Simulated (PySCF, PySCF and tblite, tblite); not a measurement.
**C7H6O: telling isomers apart by computed NMR**

Can the signals of one isomer of C7H6O be assigned among several candidates?

Programs: PySCF 2.14.0 with density-fitted response routines of our own, and tblite 0.8.0. All values are computed, except where a source is named. Atoms count from 0 throughout.

## 1. The molecule as given

14 atoms, charge 0, multiplicity 1; geometry from: MMFF94s geometry. This is the first candidate.

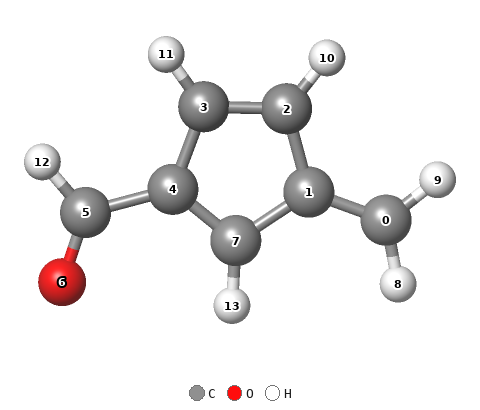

The starting geometry (carbon grey, oxygen red, hydrogen white), atoms numbered.

## 2. GFN2-xTB relaxation, isomer A, conformer 1

What the job is given:

```
{"job": {"xc": "GFN2-xTB", "basis": "xTB", "kind": "relax"}, "charge": 0, "multiplicity": 1}
C      2.332600    -0.838400    -0.106500
C      1.126200    -0.238700    -0.031400
C      0.906400     1.159900     0.240200
C     -0.435900     1.346300     0.230900
C     -1.081500     0.059700    -0.007300
C     -2.539700    -0.156200    -0.091100
O     -3.040500    -1.246800    -0.308900
C     -0.145800    -0.891500    -0.169000
H      2.418300    -1.902300    -0.301900
H      3.240400    -0.276500     0.024800
H      1.651900     1.912200     0.393100
H     -0.957700     2.267300     0.404100
H     -3.155600     0.747100     0.076600
H     -0.319700    -1.942600    -0.375900
```

Run with:

```sh
$ OMP_NUM_THREADS=1 python ens_run.py task.json out
```

This one command runs the whole study; its stages follow in the order run.

The program printed:

```text
step      E/eV     max force
  0    -599.15670    2.033
  1    -599.19345    1.356
  2    -599.22219    0.234
  3    -599.22551    0.175
  4    -599.22934    0.145
  5    -599.23154    0.123
  6    -599.23237    0.077
  7    -599.23310    0.058
  8    -599.23366    0.071
  9    -599.23401    0.050
 10    -599.23426    0.041
 11    -599.23446    0.038
 12    -599.23446    0.038
 13    -599.23456    0.031
 14    -599.23478    0.037
 15    -599.23489    0.038
 16    -599.23509    0.041
 17    -599.23525    0.044
 18    -599.23544    0.042
 19    -599.23564    0.042
 20    -599.23579    0.032
 21    -599.23591    0.031
 22    -599.23603    0.031
 23    -599.23613    0.028
 24    -599.23617    0.014
 25    -599.23619    0.014
 26    -599.23621    0.013
 27    -599.23622    0.009
 28    -599.23623    0.009
 29    -599.23624    0.009
 30    -599.23625    0.008
 31    -599.23626    0.008
 32    -599.23627    0.007
 33    -599.23627    0.007
 34    -599.23628    0.010
 35    -599.23629    0.012
 36    -599.23630    0.008
 37    -599.23630    0.004
```

The energy fell by 0.080 eV, and the atoms moved 0.03 Å (root mean square).

GFN2-xTB relaxation, isomer A, conformer 2:

What the job is given:

```
{"job": {"xc": "GFN2-xTB", "basis": "xTB", "kind": "relax"}, "charge": 0, "multiplicity": 1}
C     -2.327700    -0.804900    -0.153800
C     -1.139700    -0.231000    -0.033300
C     -0.871100     1.117400     0.421700
C      0.452000     1.292000     0.397500
C      1.077900     0.049400    -0.031500
C      2.523300    -0.160400    -0.185200
O      3.356300     0.712100     0.063300
C      0.144100    -0.866300    -0.296400
H     -2.442000    -1.830300    -0.489800
H     -3.249600    -0.256300     0.080500
H     -1.625300     1.848500     0.698500
H      0.996500     2.171700     0.678600
H      2.823500    -1.159700    -0.523200
H      0.281000    -1.882700    -0.649200
```

The program printed:

```text
step      E/eV     max force
  0    -599.13923    2.057
  1    -599.17831    2.299
  2    -599.21761    0.547
  3    -599.22282    0.313
  4    -599.22744    0.191
  5    -599.23219    0.116
  6    -599.23315    0.087
  7    -599.23421    0.068
  8    -599.23459    0.060
  9    -599.23480    0.032
 10    -599.23480    0.032
 11    -599.23486    0.022
 12    -599.23490    0.015
 13    -599.23491    0.010
 14    -599.23492    0.011
 15    -599.23492    0.008
 16    -599.23492    0.005
 17    -599.23493    0.005
 18    -599.23493    0.005
 19    -599.23493    0.004
 20    -599.23493    0.005
 21    -599.23494    0.005
 22    -599.23494    0.005
 23    -599.23494    0.005
 24    -599.23494    0.005
 25    -599.23495    0.005
 26    -599.23495    0.005
 27    -599.23495    0.004
```

The energy fell by 0.096 eV, and the atoms moved 0.02 Å (root mean square).

## 3. Shieldings, isomer A, conformer 1: B97-2/pcSseg-1 in chloroform

What the job is given:

```
{"job": {"xc": "B97-2", "basis": "pcSseg-1", "solvent": "chloroform", "kind": "nmr", "pop": true}, "charge": 0, "multiplicity": 1}
C      2.355078    -0.841122    -0.105915
C      1.157230    -0.253215    -0.023486
C      0.876741     1.159961     0.235230
C     -0.453182     1.334845     0.238462
C     -1.104754     0.047998    -0.017854
C     -2.543185    -0.152200    -0.087244
O     -3.094509    -1.204885    -0.300041
C     -0.140606    -0.897265    -0.174222
H      2.452531    -1.896190    -0.301409
H      3.267629    -0.282111     0.020416
H      1.639120     1.899575     0.391252
H     -0.991313     2.251341     0.398539
H     -3.131215     0.773933     0.077397
H     -0.290243    -1.941138    -0.373291
```

The program printed:

```text
coarse grid: 12408 points
cycle   1  E = -345.1883200935  dE =  1.434e+00  |g| = 7.761e-01  |ddm| = 3.794e+00
cycle   2  E = -344.8447684935  dE =  3.436e-01  |g| = 1.518e+00  |ddm| = 3.014e+00
cycle   3  E = -345.3057123668  dE = -4.609e-01  |g| = 1.450e-01  |ddm| = 2.340e+00
cycle   4  E = -345.3100532434  dE = -4.341e-03  |g| = 6.723e-02  |ddm| = 2.130e-01
cycle   5  E = -345.3109907264  dE = -9.375e-04  |g| = 3.005e-02  |ddm| = 8.741e-02
cycle   6  E = -345.3112206579  dE = -2.299e-04  |g| = 5.562e-03  |ddm| = 2.582e-02
cycle   7  E = -345.3112281452  dE = -7.487e-06  |g| = 1.801e-03  |ddm| = 5.199e-03
final grid: 121896 points
cycle   8  E = -345.3614522422  dE = -5.507e-05  |g| = 6.733e-03  |ddm| = 4.991e-02
cycle   9  E = -345.3614301892  dE =  2.205e-05  |g| = 1.245e-02  |ddm| = 2.065e-02
cycle  10  E = -345.3614614249  dE = -3.124e-05  |g| = 9.768e-04  |ddm| = 1.378e-02
cycle  11  E = -345.3614616149  dE = -1.900e-07  |g| = 3.112e-04  |ddm| = 9.343e-04
cycle  12  E = -345.3614616313  dE = -1.646e-08  |g| = 1.935e-04  |ddm| = 4.081e-04
cycle  13  E = -345.3614616411  dE = -9.734e-09  |g| = 2.119e-05  |ddm| = 1.815e-04
cycle  14  E = -345.3614616412  dE = -1.062e-10  |g| = 6.370e-06  |ddm| = 2.958e-05
converged SCF energy = -345.3614616412

GIAO shielding tensors (ppm)
atom      isotropic    diamagn.    paramagn.     s11        s22        s33       span
  0 C       39.825     250.280    -210.455    -59.124     16.387    162.212    221.336
  1 C       31.671     260.912    -229.241    -66.640     22.049    139.605    206.245
  2 C       57.608     250.324    -192.716    -41.089     66.687    147.227    188.317
  3 C       49.210     250.490    -201.281    -50.402     51.584    146.447    196.849
  4 C       40.486     263.636    -223.151    -46.618     44.279    123.796    170.414
  5 C       -5.369     240.258    -245.627    -85.581    -25.843     95.315    180.896
  6 O     -289.055     399.997    -689.052   -885.308   -361.639    379.782   1265.090
  7 C       50.717     249.430    -198.713    -39.619     37.836    153.935    193.554
  8 H       24.748      29.540      -4.792     22.070     23.727     28.448      6.378
  9 H       24.765      28.899      -4.134     22.137     23.755     28.402      6.265
 10 H       25.198      32.339      -7.141     23.928     24.581     27.085      3.157
 11 H       24.640      32.244      -7.604     23.184     23.999     26.737      3.553
 12 H       21.725      26.779      -5.054     19.287     21.999     23.889      4.602
 13 H       24.415      34.058      -9.643     22.868     23.773     26.602      3.734
```

It took 23 s on 1 thread of Arm Neoverse V1, shared host.

In short: HOMO -6.56 eV, LUMO -2.77 eV; dipole 4.79 D.

The fields below are evaluated on a grid from the run's orbitals.

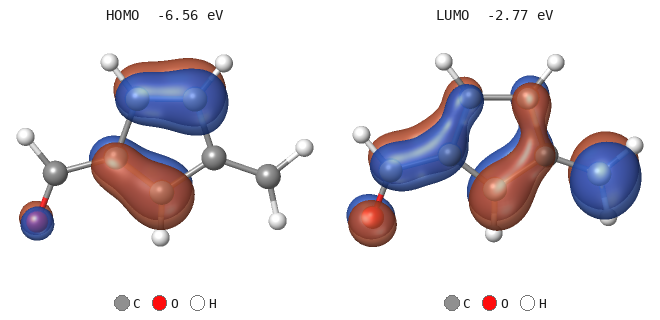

Frontier orbitals at B97-2/pcSseg-1; each surface holds 70 % of the orbital's density, blue and red mark the sign.

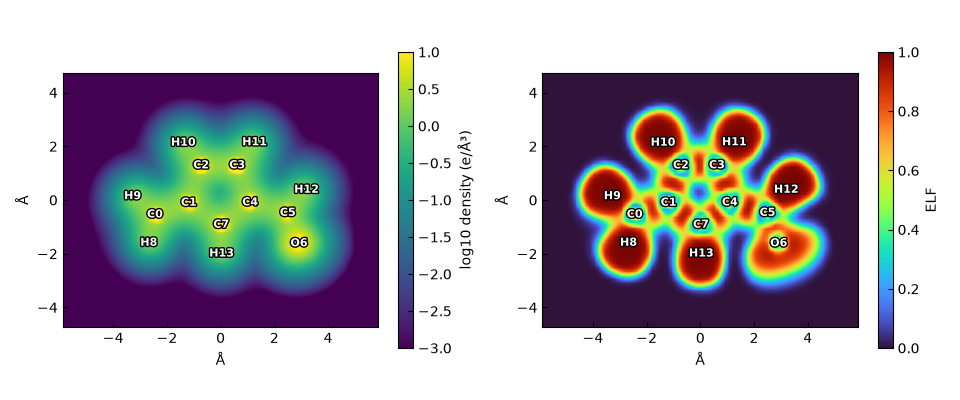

Density (left) and ELF (right) in a plane through or near 14 of the atoms.

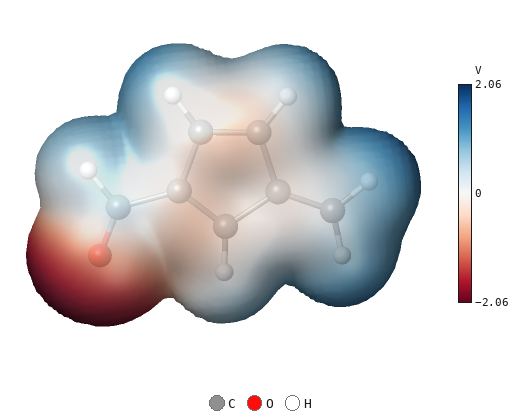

The potential that a unit positive charge feels on the 0.002 e/bohr³ surface, from -2.06 V near O6 to 1.50 V near H9.

## 4. Single-point energy, isomer A, conformer 1: B3LYP/def2-SVP in chloroform

The job, as its differences from that of step 3:

```diff
@@ -1,2 +1,2 @@
-{"job": {"xc": "B97-2", "basis": "pcSseg-1", "solvent": "chloroform", "kind": "nmr", "pop": true}, "charge": 0, "multiplicity": 1}
+{"job": {"xc": "B3LYP", "basis": "def2-SVP", "solvent": "chloroform", "kind": "sp"}, "charge": 0, "multiplicity": 1}
 C      2.355078    -0.841122    -0.105915
```

The program printed:

```text
coarse grid: 12408 points
cycle   1  E = -345.0606473433  dE =  1.360e+00  |g| = 7.999e-01  |ddm| = 4.656e+00
cycle   2  E = -344.6504062382  dE =  4.102e-01  |g| = 1.619e+00  |ddm| = 3.617e+00
cycle   3  E = -345.1892694626  dE = -5.389e-01  |g| = 1.572e-01  |ddm| = 2.816e+00
cycle   4  E = -345.1946531094  dE = -5.384e-03  |g| = 7.260e-02  |ddm| = 2.744e-01
cycle   5  E = -345.1957491199  dE = -1.096e-03  |g| = 3.437e-02  |ddm| = 1.087e-01
cycle   6  E = -345.1960607745  dE = -3.117e-04  |g| = 5.976e-03  |ddm| = 3.625e-02
cycle   7  E = -345.1960695060  dE = -8.731e-06  |g| = 2.063e-03  |ddm| = 7.111e-03
final grid: 121896 points
cycle   8  E = -345.2699765061  dE = -3.090e-05  |g| = 7.131e-03  |ddm| = 4.153e-02
cycle   9  E = -345.2699520000  dE =  2.451e-05  |g| = 1.270e-02  |ddm| = 2.305e-02
cycle  10  E = -345.2699890450  dE = -3.704e-05  |g| = 1.811e-03  |ddm| = 1.640e-02
cycle  11  E = -345.2699897656  dE = -7.206e-07  |g| = 2.319e-04  |ddm| = 1.998e-03
cycle  12  E = -345.2699897732  dE = -7.596e-09  |g| = 1.626e-04  |ddm| = 4.195e-04
cycle  13  E = -345.2699897801  dE = -6.884e-09  |g| = 3.962e-05  |ddm| = 2.057e-04
cycle  14  E = -345.2699897804  dE = -3.776e-10  |g| = 5.950e-06  |ddm| = 5.504e-05
converged SCF energy = -345.2699897804
```

It took 6.8 s on 1 thread of Arm Neoverse V1, shared host.

In short: HOMO -6.45 eV, LUMO -2.73 eV; dipole 4.49 D.

## 5. Shieldings, isomer A, conformer 2: B97-2/pcSseg-1 in chloroform

What the job is given:

```
{"job": {"xc": "B97-2", "basis": "pcSseg-1", "solvent": "chloroform", "kind": "nmr", "pop": false}, "charge": 0, "multiplicity": 1}
C     -2.357554    -0.815425    -0.155523
C     -1.156465    -0.243029    -0.024831
C     -0.865531     1.121525     0.417096
C      0.463730     1.298168     0.409141
C      1.104837     0.057657    -0.037897
C      2.539076    -0.133856    -0.173809
O      3.383797     0.695924     0.058345
C      0.136539    -0.858950    -0.296168
H     -2.464532    -1.833902    -0.490572
H     -3.264765    -0.279577     0.069478
H     -1.622494     1.831105     0.692557
H      1.019579     2.177401     0.675044
H      2.816700    -1.149735    -0.523912
H      0.266405    -1.867780    -0.641116
```

The program printed:

```text
coarse grid: 12408 points
cycle   1  E = -345.1924378791  dE =  1.431e+00  |g| = 7.708e-01  |ddm| = 3.798e+00
cycle   2  E = -344.8502749410  dE =  3.422e-01  |g| = 1.510e+00  |ddm| = 3.096e+00
cycle   3  E = -345.3083564743  dE = -4.581e-01  |g| = 1.440e-01  |ddm| = 2.422e+00
cycle   4  E = -345.3127462543  dE = -4.390e-03  |g| = 6.531e-02  |ddm| = 2.138e-01
cycle   5  E = -345.3136431565  dE = -8.969e-04  |g| = 2.852e-02  |ddm| = 8.668e-02
cycle   6  E = -345.3138441408  dE = -2.010e-04  |g| = 5.741e-03  |ddm| = 2.472e-02
cycle   7  E = -345.3138519122  dE = -7.771e-06  |g| = 1.750e-03  |ddm| = 5.183e-03
final grid: 121896 points
cycle   8  E = -345.3642990811  dE = -5.163e-05  |g| = 6.606e-03  |ddm| = 4.438e-02
cycle   9  E = -345.3642764638  dE =  2.262e-05  |g| = 1.247e-02  |ddm| = 2.082e-02
cycle  10  E = -345.3643077762  dE = -3.131e-05  |g| = 9.480e-04  |ddm| = 1.387e-02
cycle  11  E = -345.3643079636  dE = -1.874e-07  |g| = 2.647e-04  |ddm| = 8.996e-04
cycle  12  E = -345.3643079753  dE = -1.166e-08  |g| = 1.658e-04  |ddm| = 3.327e-04
cycle  13  E = -345.3643079825  dE = -7.178e-09  |g| = 2.337e-05  |ddm| = 1.559e-04
cycle  14  E = -345.3643079826  dE = -1.274e-10  |g| = 7.041e-06  |ddm| = 2.917e-05
converged SCF energy = -345.3643079826

GIAO shielding tensors (ppm)
atom      isotropic    diamagn.    paramagn.     s11        s22        s33       span
  0 C       42.782     250.125    -207.342    -53.138     18.833    162.652    215.790
  1 C       31.238     260.689    -229.451    -67.773     22.741    138.746    206.519
  2 C       57.217     250.445    -193.229    -40.580     65.657    146.574    187.154
  3 C       51.538     249.778    -198.240    -52.116     52.657    154.072    206.188
  4 C       38.198     262.753    -224.555    -39.322     30.297    123.620    162.942
  5 C       -3.784     241.864    -245.648    -86.778    -19.787     95.213    181.991
  6 O     -280.462     398.327    -678.789   -866.679   -352.486    377.781   1244.460
  7 C       42.210     250.130    -207.920    -57.001     35.774    147.856    204.858
  8 H       24.876      29.483      -4.606     22.305     23.974     28.351      6.046
  9 H       24.928      28.867      -3.939     22.489     23.851     28.444      5.955
 10 H       25.153      32.309      -7.157     23.686     24.614     27.158      3.472
 11 H       24.541      32.474      -7.933     22.715     23.342     27.565      4.850
 12 H       21.695      27.199      -5.504     19.152     21.609     24.325      5.173
 13 H       24.667      33.807      -9.140     23.108     24.130     26.762      3.654
```

Wall time 17 s (1 thread of Arm Neoverse V1, shared host).

Key values: HOMO -6.66 eV, LUMO -2.67 eV; dipole 5.73 D.

## 6. Single-point energy, isomer A, conformer 2: B3LYP/def2-SVP in chloroform

The job, as its differences from that of step 5:

```diff
@@ -1,2 +1,2 @@
-{"job": {"xc": "B97-2", "basis": "pcSseg-1", "solvent": "chloroform", "kind": "nmr", "pop": false}, "charge": 0, "multiplicity": 1}
+{"job": {"xc": "B3LYP", "basis": "def2-SVP", "solvent": "chloroform", "kind": "sp"}, "charge": 0, "multiplicity": 1}
 C     -2.357554    -0.815425    -0.155523
```

The program printed:

```text
coarse grid: 12408 points
cycle   1  E = -345.0647375631  dE =  1.357e+00  |g| = 7.945e-01  |ddm| = 4.660e+00
cycle   2  E = -344.6569958499  dE =  4.077e-01  |g| = 1.610e+00  |ddm| = 3.568e+00
cycle   3  E = -345.1916336671  dE = -5.346e-01  |g| = 1.569e-01  |ddm| = 2.796e+00
cycle   4  E = -345.1971169862  dE = -5.483e-03  |g| = 7.109e-02  |ddm| = 2.743e-01
cycle   5  E = -345.1981941893  dE = -1.077e-03  |g| = 3.251e-02  |ddm| = 1.054e-01
cycle   6  E = -345.1984651178  dE = -2.709e-04  |g| = 6.161e-03  |ddm| = 3.401e-02
cycle   7  E = -345.1984741810  dE = -9.063e-06  |g| = 1.979e-03  |ddm| = 6.948e-03
final grid: 121896 points
cycle   8  E = -345.2726496112  dE = -2.780e-05  |g| = 7.083e-03  |ddm| = 3.610e-02
cycle   9  E = -345.2726238518  dE =  2.576e-05  |g| = 1.295e-02  |ddm| = 2.314e-02
cycle  10  E = -345.2726616349  dE = -3.778e-05  |g| = 1.827e-03  |ddm| = 1.659e-02
cycle  11  E = -345.2726623859  dE = -7.511e-07  |g| = 1.801e-04  |ddm| = 2.025e-03
cycle  12  E = -345.2726623900  dE = -4.040e-09  |g| = 1.379e-04  |ddm| = 3.405e-04
cycle  13  E = -345.2726623949  dE = -4.956e-09  |g| = 4.121e-05  |ddm| = 1.833e-04
cycle  14  E = -345.2726623953  dE = -4.140e-10  |g| = 5.854e-06  |ddm| = 5.237e-05
converged SCF energy = -345.2726623953
```

Run time: 6.7 s. Hardware: 1 thread of Arm Neoverse V1, shared host.

Key values: HOMO -6.53 eV, LUMO -2.65 eV; dipole 5.33 D.

## 7. Boltzmann average, isomer A: properties at B97-2/pcSseg-1 in chloroform

What the job is given:

```
{"job": {"study": "conf", "smiles": "C=C1C=CC(C=O)=C1", "search": {"seed": 6720, "n_embed": 60, "ff_keep": 14, "window": 2.5, "nmax": 6, "temps": [250, 298.15, 350], "t_ref": 298.15, "order": 0.002}, "level": {"nmr": {"xc": "B97-2", "basis": "pcSseg-1", "solvent": "chloroform"}, "sp": {"xc": "B3LYP", "basis": "def2-SVP", "solvent": "chloroform"}}, "kind": "conf"}, "charge": 0, "multiplicity": 1}
C     -2.357554    -0.815425    -0.155523
C     -1.156465    -0.243029    -0.024831
C     -0.865531     1.121525     0.417096
C      0.463730     1.298168     0.409141
C      1.104837     0.057657    -0.037897
C      2.539076    -0.133856    -0.173809
O      3.383797     0.695924     0.058345
C      0.136539    -0.858950    -0.296168
H     -2.464532    -1.833902    -0.490572
H     -3.264765    -0.279577     0.069478
H     -1.622494     1.831105     0.692557
H      1.019579     2.177401     0.675044
H      2.816700    -1.149735    -0.523912
H      0.266405    -1.867780    -0.641116
```

The program printed:

```text
conformer  sym    E(xTB)   E(DFT)   G(298.15 K)  weight  dipole/D
    1     Cs      0.000    1.686    1.582   0.0648    4.486
    2     Cs      0.031    0.000    0.000   0.9352    5.328

mean shielding (ppm) by class
class atoms           250 K   298.15 K      350 K
  0 C  0              42.67     42.591     42.497
  1 C  1             31.255     31.266      31.28
  2 C  2             57.232     57.242     57.254
  3 C  3             51.449     51.387     51.313
  4 C  4             38.286     38.347     38.419
  5 C  5             -3.845     -3.887     -3.937
  6 O  6           -280.789   -281.019    -281.29
  7 C  7             42.534     42.761      43.03
  8 H  8             24.872     24.868     24.864
  9 H  9             24.922     24.917     24.912
 10 H  10            25.154     25.156     25.157
 11 H  11            24.545     24.547      24.55
 12 H  12            21.696     21.697     21.698
 13 H  13            24.657     24.651     24.643
```

The search (ETKDG and KDG, MMFF94s, GFN2-xTB) embedded 60 structures, kept 2 distinct ones after the force field and 2 after xTB; 2 were carried on (window 2.5 kcal/mol at the search's own energies). Energies: B3LYP/def2-SVP in chloroform with D3(BJ).

Conformer by conformer (298 K):

```csv
no.,group,mirror pair,ΔE xTB,ΔE DFT,ΔG,weight (%),μ (D),C3–C4–C5–O6 (°),"A, B, C (GHz)"
1,Cs,no,0.00,1.69,1.58,6.5,4.49,180,"5.34, 1.42, 1.12"
2,Cs,no,0.03,0.00,0.00,93.5,5.33,0,"6.73, 1.32, 1.10"
```

Energies in kcal/mol. ΔG holds xTB vibrations and rotation, symmetry numbers and mirror pairs.

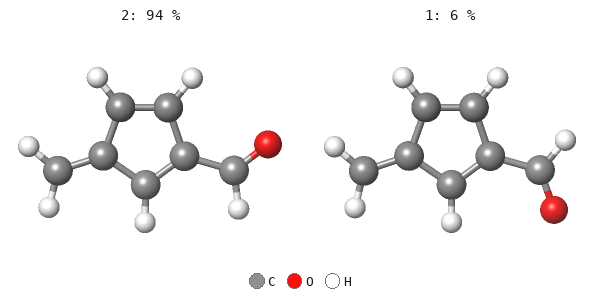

The conformers with their weights.

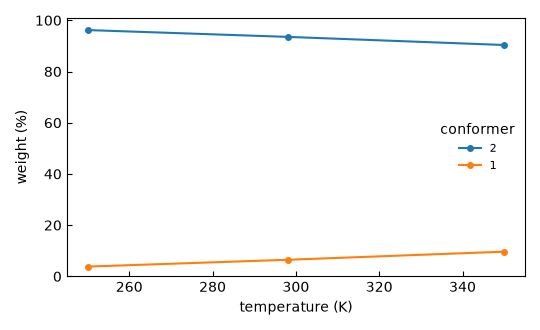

Weights against temperature.

How the weights hang on the way they are made:

```csv
scheme,2,1,mean μ (D)
DFT free energy,94,6,5.27
"DFT energy, symmetry counted",95,5,5.28
DFT energy alone,95,5,5.28
"xTB energy, symmetry counted",49,51,4.90
xTB free energy,44,56,4.86
lowest conformer only,100,0,5.33
equal weights,50,50,4.91
conformers found from three starts alone,0,100,4.49
```

Shifts against references run at the same level ($^{13}$C TMS 186.8, $^{1}$H TMS 31.80 ppm of shielding), by class of atoms, at 298 K:

```csv
atoms,environment,no. 2,no. 1,average
C5,aldehyde carbonyl carbon,190.6,192.2,190.7
C1,fully substituted alkene carbon,155.6,155.2,155.6
C4,α carbon of a C=C–C=O unit,148.6,146.3,148.5
C0,terminal =CH2 carbon,144.1,147.0,144.2
C7,β carbon of a C=C–C=O unit,144.6,136.1,144.1
C3,alkene CH,135.3,137.6,135.4
C2,alkene CH,129.6,129.2,129.6
H12,hydrogen on an aldehyde carbonyl carbon,10.11,10.08,10.11
H11,hydrogen on an alkene CH,7.26,7.16,7.26
H13,hydrogen on a β carbon of a C=C–C=O unit,7.14,7.39,7.15
H8,hydrogen on a terminal =CH2 carbon,6.93,7.06,6.94
H9,hydrogen on a terminal =CH2 carbon,6.88,7.04,6.89
H10,hydrogen on an alkene CH,6.65,6.61,6.65
O6,aldehyde oxygen,-280.5 (σ),-289.1 (σ),-281.0 (σ)
```

Effective distances for nuclear Overhauser effects, ⟨r⁻⁶⟩^(−1/6) over all pairs of two classes (Å): H8···H9 1.84; H10···H11 2.66; H12···H13 2.68; H8···H13 2.74; H9···H10 2.75; H11···H12 3.63; H8···H10 3.94; H9···H13 3.94.

## 8. GFN2-xTB relaxation, isomer B, conformer 1

What the job is given:

```
{"job": {"xc": "GFN2-xTB", "basis": "xTB", "kind": "relax"}, "charge": 0, "multiplicity": 1}
O      2.951600    -1.160300    -0.331500
C      2.339300    -0.103500    -0.140400
C      0.880400    -0.047200    -0.046900
C      0.250100     1.195200     0.172000
C     -1.142500     1.252200     0.264900
C     -1.911300     0.095500     0.101800
C     -1.282900    -1.128300    -0.129500
C      0.113600    -1.199300    -0.199400
H      2.890600     0.840700     0.000400
H      0.831000     2.094800     0.305700
H     -1.635600     2.205600     0.434900
H     -2.994600     0.146900     0.166400
H     -1.886400    -2.030600    -0.234600
H      0.596200    -2.162300    -0.385900
```

The program printed:

```text
step      E/eV     max force
  0    -600.51900    2.373
  1    -600.54065    2.611
  2    -600.58621    0.281
  3    -600.59307    0.228
  4    -600.59968    0.151
  5    -600.60041    0.128
  6    -600.60145    0.078
  7    -600.60186    0.059
  8    -600.60229    0.044
  9    -600.60246    0.031
 10    -600.60246    0.031
 11    -600.60252    0.028
 12    -600.60265    0.036
 13    -600.60268    0.030
 14    -600.60272    0.023
 15    -600.60279    0.023
 16    -600.60282    0.016
 17    -600.60286    0.022
 18    -600.60290    0.026
 19    -600.60293    0.022
 20    -600.60296    0.014
 21    -600.60297    0.009
 22    -600.60298    0.010
 23    -600.60299    0.012
 24    -600.60300    0.011
 25    -600.60300    0.006
 26    -600.60300    0.003
```

The energy fell by 0.084 eV, and the atoms moved 0.02 Å (root mean square).

(Continued in part 2 of 4.)
